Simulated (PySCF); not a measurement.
# CCSD(T)/6-31G(d) (spherical functions) run of BBr2Cl (dibromo(chloro)borane)

What is the energy change on altering one bond length of BBr2Cl (dibromo(chloro)borane) at CCSD(T)/6-31G* (spherical functions)? Input form: a Python script.

The calculation is run with PySCF 2.14.0.

6 further runs of the same task are left out: 3 that didn't finish, 3 set aside as unsound or not needed.

## (1) The structure to begin with

The species is BBr2Cl (4 atoms), meant as a singlet with charge 0. As SMILES, `ClB(Br)Br`. The coordinates come from a PBE0-D4/def2-TZVP relaxation.

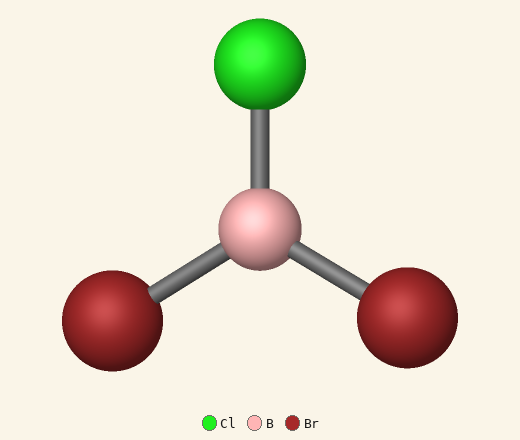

Viewed from a chosen angle; chlorine green, boron pink, bromine red.

## (2) The energy at CCSD(T)/6-31G(d) (spherical functions)

The input, job.py:

```python
# ClB(Br)Br
from pyscf import gto, scf, cc

mol = gto.M(
    atom='Cl -0.203300 -1.644940 0.633550; B -0.004820 -0.039040 0.015030; Br 1.283490 1.123730 0.785650; Br -1.075360 0.560270 -1.434250',
    verbose=3,
    basis='6-31g*',
    max_memory=1860,
    charge=0,
)

calc0 = scf.RHF(mol)
calc0.conv_tol = 1e-10
calc0.kernel()
if not calc0.converged:
    calc0 = calc0.newton().run(calc0.mo_coeff, calc0.mo_occ)

mycc = cc.CCSD(calc0, frozen=24)
mycc.kernel()
e_t = mycc.ccsd_t()
etot = mycc.e_tot + e_t
print('E(%s) = %.9f' % ('CCSD(T)', etot))
```

Started as:

```
$ OMP_NUM_THREADS=1 python job.py
```

Output:

```text
converged SCF energy = -5628.47742429208
E(CCSD) = -5629.199739445769  E_corr = -0.7223151536889296
CCSD(T) correction = -0.0172352452597646
E(CCSD(T)) = -5629.216974691
```

Run time: 44 s. Hardware: 1 thread of Intel Xeon Platinum 8259CL at 2.50GHz (Skylake/Cascade Lake), shared host; peak memory 0.47 GiB.

## (3) The distorted shape, same level

The input, mol.xyz:

```xyz
4
BBr2Cl
Cl     1.081362    -2.364120     2.372705
B      1.279842    -0.758220     1.754185
Br     2.568152     0.404550     2.524805
Br    -1.075360     0.560270    -1.434250
```

The input, input.py:

```python
from pyscf import gto, scf, cc

system = gto.M(
    atom='mol.xyz',
    max_memory=1860,
    basis='6-31g*',
    verbose=3,
)

hf = scf.RHF(system)
hf.conv_tol = 1e-10
hf.kernel()
if not hf.converged:
    hf = hf.newton().run(hf.mo_coeff, hf.mo_occ)

mycc = cc.CCSD(hf, frozen=24)
mycc.kernel()
e_t = mycc.ccsd_t()
e_final = mycc.e_tot + e_t
print(f'total energy: {e_final:.8f} hartree')
```

Started as:

```
$ OMP_NUM_THREADS=1 python input.py
```

Output:

```text
converged SCF energy = -5628.26496598096
E(CCSD) = -5629.023664720677  E_corr = -0.7586987397176743
CCSD(T) correction = -0.0657843460936759
total energy: -5629.08944907 hartree
```

Run time: 52 s. Hardware: 1 thread of Intel Xeon Platinum 8259CL at 2.50GHz (Skylake/Cascade Lake), shared host; peak memory 0.47 GiB.

## (4) Outcome

Level: CCSD(T)/6-31G* (spherical functions), 24 core orbitals frozen.

| quantity | value |
| --- | --- |
| first shape: total energy | -5629.21697 Eh |
| first shape: dipole moment (Hartree–Fock density) | 0.06 D |
| first shape: HOMO energy (Hartree–Fock orbitals) | -11.46 eV |
| first shape: LUMO energy (Hartree–Fock orbitals) | 1.70 eV |
| first shape: HOMO–LUMO gap (Hartree–Fock orbitals) | 13.16 eV |
| first shape: correlation energy (24 core orbitals frozen) | -739.6 mEh |
| first shape: (T) correction | -17.24 mEh |
| first shape: T1 diagnostic | 0.010 |
| distorted shape: total energy | -5629.08945 Eh |
| distorted shape: dipole moment (Hartree–Fock density) | 11.83 D |
| distorted shape: HOMO energy (Hartree–Fock orbitals) | -8.16 eV |
| distorted shape: LUMO energy (Hartree–Fock orbitals) | -3.26 eV |
| distorted shape: HOMO–LUMO gap (Hartree–Fock orbitals) | 4.90 eV |
| distorted shape: correlation energy (24 core orbitals frozen) | -824.5 mEh |
| distorted shape: (T) correction | -65.78 mEh |
| distorted shape: T1 diagnostic | 0.065 |
| energy change with the B2–Br4 bond stretched from 1.899 to 4.178 Å | 3.470 eV |

With the B2–Br4 bond stretched from 1.899 to 4.178 Å the energy rises by 3.47 eV (80 kcal/mol). The first shape isn't relaxed at this level, so the change isn't measured from a minimum. The triples (first shape) make up 2.3 % of the correlation energy. The T1 diagnostic (distorted shape) of 0.065 is above the customary mark for such species, so a single reference may not serve. Mulliken charges (distorted shape) of the mean-field density run from -0.59 on Br4 to +0.47 on B2; they depend strongly on the basis. The triples (distorted shape) make up 8.0 % of the correlation energy.
